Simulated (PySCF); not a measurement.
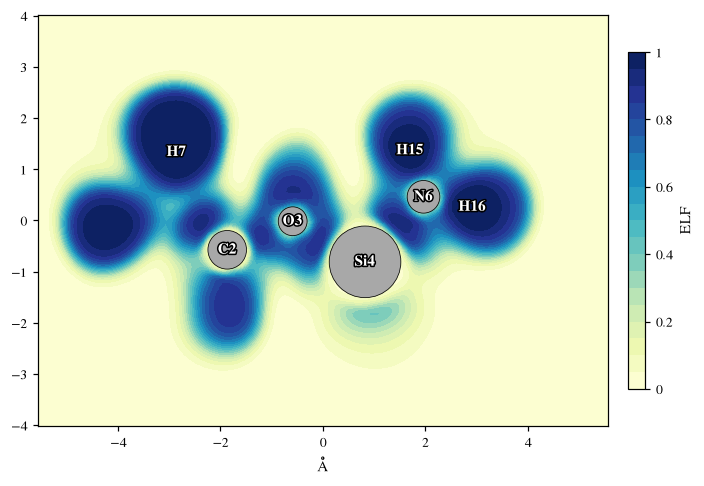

*C₂H₁₀N₂OSi (SMILES CCO[SiH](N)N). Electron localisation function on the plane of atoms C2, O3 and Si4. Grey discs cover the atomic cores.*

Geometry: GFN2-xTB.

All numbers below come from PBE0/def2-SVPD, SCF density, gas phase (PySCF).

The calculation's input:

```
{"job": {"kind": "uv", "xc": "PBE0", "basis": "def2-SVPD", "nstates": 8, "ntriplets": 3}, "charge": 0, "multiplicity": 1}
C      2.644214     0.029262    -0.173272
C      1.284064    -0.623105     0.030160
O      0.286673     0.352067     0.016917
Si    -1.283790     0.140836    -0.321184
N     -2.007905    -0.870730     0.888982
N     -1.885840     1.748714    -0.324147
H      2.826529     0.755112     0.614597
H      3.428422    -0.723143    -0.156017
H      2.664054     0.544720    -1.129850
H      1.259267    -1.150277     0.993723
H      1.102317    -1.361874    -0.760845
H     -1.457009    -0.387921    -1.680948
H     -3.007965    -0.986783     0.881741
H     -1.572945    -1.753486     1.105924
H     -1.407837     2.421852     0.251438
H     -2.879848     1.873701    -0.248629
```

Launched as:

```sh
OMP_NUM_THREADS=1 python probes_run.py task.json out
```

**Read the bonding off the picture.**

- The section cuts through C, O, Si, N and H sites.
- C–O (1.39 Å): the ELF peaks at about 0.90 between the atoms (a polar covalent bond).
- Si–O (1.62 Å): the ELF peaks at about 0.90 between the atoms (a polar covalent bond).
- Si–N (1.72 Å): the ELF peaks at about 0.95 between the atoms: a shared but strongly polarised pair.
- N–H (1.00 Å): the ELF climbs to about 1 towards the hydrogen, as it does in any bond to H (a covalent bond by its length).
- The ELF also peaks beside O3, away from the bonds: lone-pair regions.

The TDDFT PBE0/def2-SVPD run behind this (16 atoms in its input) took 35 s of wall time on one thread of Arm Neoverse V1, with a peak memory of 0.83 GiB. The host was shared, so the time is rough.
